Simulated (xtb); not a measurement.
Ts calculation, with input and output: CH4O2SSi (part 1 of 2)

The run: ts calculation of CH4O2SSi, SMILES O=C[SiH](O)S. Method and program: GFN1-xTB (xtb 6.7.1 later snapshot).

The geometry was optimised with GFN1-xTB.

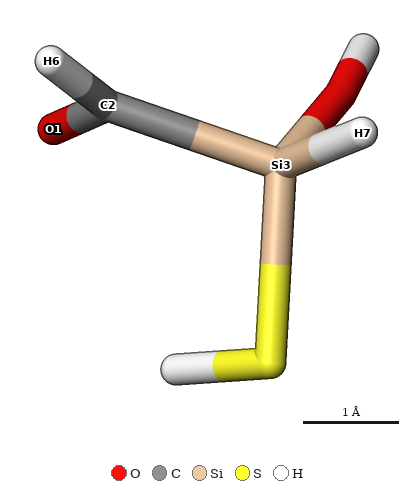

*The input geometry (stick view, seen at a tilt; atoms are numbered from 1 in the order of the input).*

### Input (struc.xyz)
```
9

O     -1.67504     0.81013     0.44804
C     -0.89791     1.00820    -0.47856
Si     0.59413    -0.21314    -0.32043
O     -0.06523    -1.67474    -0.31092
S      1.63273     0.36731     1.39389
H     -1.12637     1.83978    -1.18369
H      1.53846    -0.20694    -1.41821
H     -0.57393    -2.47380    -0.29442
H      0.57315     0.54318     2.16430
```

### File end.xyz
```
9

O     -0.441030     1.901664    -1.081425
C     -1.174043     1.034343    -0.594847
Si     0.270693    -0.138607    -0.247174
O     -0.080650    -1.669810     0.155310
S      1.319681     0.801480     1.311572
H     -2.253974     1.250842    -0.494598
H      0.966378    -0.200418    -1.506459
H     -0.162526    -2.574658     0.423028
H      1.633862    -0.308306     1.953202
```

### File detailed.inp
```
$path
   nrun=1
   npoint=15
   anopt=10
   kpush=0.001
   kpull=-0.015
   ppull=0.05
   alp=1.2
$end
```

Command:
```bash
xtb struc.xyz --path end.xyz -I detailed.inp --gfn 1 -P 1 > xtb.out 2> xtb.err
```

### Output
```
* xtb version 6.7.1
   ID    Z sym.   atoms
    1    8 O      1, 4
    2    6 C      2
    3   14 Si     3
    4   16 S      5
    5    1 H      6-9

           -------------------------------------------------
          |                Calculation Setup                |
           -------------------------------------------------

          program call               : xtb struc.xyz --path end.xyz -I detailed.inp --gfn 1 -P 1
          coordinate file            : struc.xyz
          omp threads                :                     1

           -------------------------------------------------
          |                 G F N 1 - x T B                 |
           -------------------------------------------------

      * Hamiltonian:
        H0-scaling (s, p, d)           1.850000    2.250000    2.000000
        zeta-weighting                 0.000000
      * Dispersion:
        s8                             2.400000
        a1                             0.630000
        a2                             5.000000
        s9                             0.000000
      * Repulsion:
        kExp                           1.500000
        rExp                           1.000000
      * Coulomb:
        alpha                          2.000000
        third order                    atomic
        anisotropic                    false
      * Halogen bond correction:
        rad-scale                      1.300000
        damping                        0.440000

          ...................................................
          :                      SETUP                      :
          :.................................................:
          :  # basis functions                  40          :
          :  # atomic orbitals                  38          :
          :  # shells                           20          :
          :  # electrons                        30          :
          :  # halogen bonds                     0          :
          :  max. iterations                   250          :
          :  Hamiltonian                  GFN1-xTB          :
          :  restarted?                      false          :
          :  GBSA solvation                  false          :
          :  PC potential                    false          :
          :  electronic temp.          300.0000000     K    :
          :  accuracy                    1.0000000          :
          :  -> integral cutoff          0.2500000E+02      :
          :  -> integral neglect         0.1000000E-07      :
          :  -> SCF convergence          0.1000000E-05 Eh   :
          :  -> wf. convergence          0.2000000E-04 e    :
          :  Broyden damping             0.4000000          :
          :  net charge                          0          :
          :  unpaired electrons                  0          :
          ...................................................

 iter      E             dE          RMSdq      gap      omega  full diag
   1    -19.3875356 -0.193875E+02  0.694E+00    3.35       0.0  T
   2    -19.4405778 -0.530422E-01  0.415E+00    2.76       1.0  T
   3    -19.4400477  0.530058E-03  0.153E+00    2.96       1.0  T
   4    -19.4452332 -0.518548E-02  0.201E-01    2.83       1.0  T
   5    -19.4453706 -0.137442E-03  0.560E-02    2.85       1.0  T
   6    -19.4453850 -0.143557E-04  0.152E-02    2.85       2.2  T
   7    -19.4453864 -0.137955E-05  0.634E-03    2.85       5.3  T
   8    -19.4453867 -0.306887E-06  0.660E-04    2.85      50.5  T
   9    -19.4453867 -0.211842E-08  0.310E-04    2.85     107.5  T
  10    -19.4453867 -0.359226E-09  0.662E-05    2.85     503.7  T
  11    -19.4453867 -0.371934E-10  0.364E-05    2.85     915.3  T

   *** convergence criteria satisfied after 11 iterations ***

         #    Occupation            Energy/Eh            Energy/eV
      -------------------------------------------------------------
         1        2.0000           -0.8507060             -23.1489
       ...           ...                  ...                  ...
         9        2.0000           -0.5459120             -14.8550
        10        2.0000           -0.5451890             -14.8353
        11        2.0000           -0.5230802             -14.2337
        12        2.0000           -0.4922111             -13.3937
        13        2.0000           -0.4422777             -12.0350
        14        2.0000           -0.4237961             -11.5321
        15        2.0000           -0.3940066             -10.7215 (HOMO)
        16                         -0.2893293              -7.8730 (LUMO)
        17                         -0.1536978              -4.1823
        18                         -0.1463146              -3.9814
        19                         -0.1216447              -3.3101
        20                         -0.1106018              -3.0096
       ...                                ...                  ...
        38                          1.5507666              42.1985
      -------------------------------------------------------------
                  HL-Gap            0.1046773 Eh            2.8484 eV
             Fermi-level           -0.3416679 Eh           -9.2973 eV

 SCC (total)                   0 d,  0 h,  0 min,  0.006 sec
 SCC setup                      ...        0 min,  0.000 sec (  1.249%)
 Dispersion                     ...        0 min,  0.000 sec (  0.409%)
 classical contributions        ...        0 min,  0.000 sec (  0.085%)
 integral evaluation            ...        0 min,  0.001 sec ( 21.941%)
 iterations                     ...        0 min,  0.002 sec ( 38.435%)
 molecular gradient             ...        0 min,  0.002 sec ( 36.068%)
 printout                       ...        0 min,  0.000 sec (  1.648%)

         :::::::::::::::::::::::::::::::::::::::::::::::::::::
         ::                     SUMMARY                     ::
         :::::::::::::::::::::::::::::::::::::::::::::::::::::
         :: total energy             -19.314161461512 Eh    ::
         :: gradient norm              0.000548315484 Eh/a0 ::
         :: HOMO-LUMO gap              2.848415262550 eV    ::
         ::.................................................::
         :: SCC energy               -19.445386678066 Eh    ::
         :: -> electrostatic           0.080235932346 Eh    ::
         :: repulsion energy           0.134615234400 Eh    ::
         :: dispersion energy         -0.003390017846 Eh    ::
         :: halogen bond corr.         0.000000000000 Eh    ::
         :: add. restraining           0.000000000000 Eh    ::
         :: total charge              -0.000000000000 e     ::
         :::::::::::::::::::::::::::::::::::::::::::::::::::::

           -------------------------------------------------
          |                Property Printout                |
           -------------------------------------------------

    * Orbital Energies and Occupations

         #    Occupation            Energy/Eh            Energy/eV
      -------------------------------------------------------------
         1        2.0000           -0.8507060             -23.1489
       ...           ...                  ...                  ...
         3        2.0000           -0.7652394             -20.8232
         4        2.0000           -0.6545939             -17.8124
         5        2.0000           -0.6188132             -16.8388
         6        2.0000           -0.5840393             -15.8925
         7        2.0000           -0.5609653             -15.2646
         8        2.0000           -0.5581203             -15.1872
         9        2.0000           -0.5459120             -14.8550
        10        2.0000           -0.5451890             -14.8353
        11        2.0000           -0.5230802             -14.2337
        12        2.0000           -0.4922111             -13.3937
        13        2.0000           -0.4422777             -12.0350
        14        2.0000           -0.4237961             -11.5321
        15        2.0000           -0.3940066             -10.7215 (HOMO)
        16                         -0.2893293              -7.8730 (LUMO)
        17                         -0.1536978              -4.1823
        18                         -0.1463146              -3.9814
        19                         -0.1216447              -3.3101
        20                         -0.1106018              -3.0096
        21                         -0.1001340              -2.7248
        22                         -0.0888489              -2.4177
        23                         -0.0569766              -1.5504
        24                         -0.0406353              -1.1057
        25                         -0.0227971              -0.6203
        26                         -0.0174410              -0.4746
       ...                                ...                  ...
        38                          1.5507666              42.1985
      -------------------------------------------------------------
                  HL-Gap            0.1046773 Eh            2.8484 eV
             Fermi-level           -0.3416679 Eh           -9.2973 eV

  Mulliken/CM5 charges         n(s)   n(p)   n(d)
     1     -0.48009 -0.53026   1.740  4.740  0.000
     2      0.30861  0.32953   1.101  2.590  0.000
     3      0.38632  0.22824   1.090  1.536  0.988
     4     -0.49139 -0.67182   1.622  4.869  0.000
     5     -0.19754 -0.23856   1.883  4.325 -0.011
     6     -0.00919  0.05160   1.009  0.000  0.000
     7     -0.06381  0.02979   1.064  0.000  0.000
     8      0.37485  0.55352   0.625  0.000  0.000
     9      0.17225  0.24795   0.828  0.000  0.000

Wiberg/Mayer (AO) data.
largest (>0.10) Wiberg bond orders for each atom

 ---------------------------------------------------------------------------
     #   Z sym  total        # sym  WBO       # sym  WBO       # sym  WBO
 ---------------------------------------------------------------------------
     1   8      2.032 --     2      1.798     3      0.149
     2   6      3.711 --     1      1.798     6      0.957     3      0.881
     3  14      4.811 --     4      1.429     5      1.337     7      0.927
                             2      0.881     1      0.149
     4   8      2.308 --     3      1.429     8      0.831
     5  16      2.357 --     3      1.337     9      0.909
     6   1      1.025 --     2      0.957
     7   1      0.992 --     3      0.927
     8   1      0.860 --     4      0.831
     9   1      0.979 --     5      0.909
 ---------------------------------------------------------------------------
```

The xtb run behind this (9 atoms in its input) took 1.5 s of wall time on one thread of Arm Neoverse V2. The host was shared, so the time is rough.
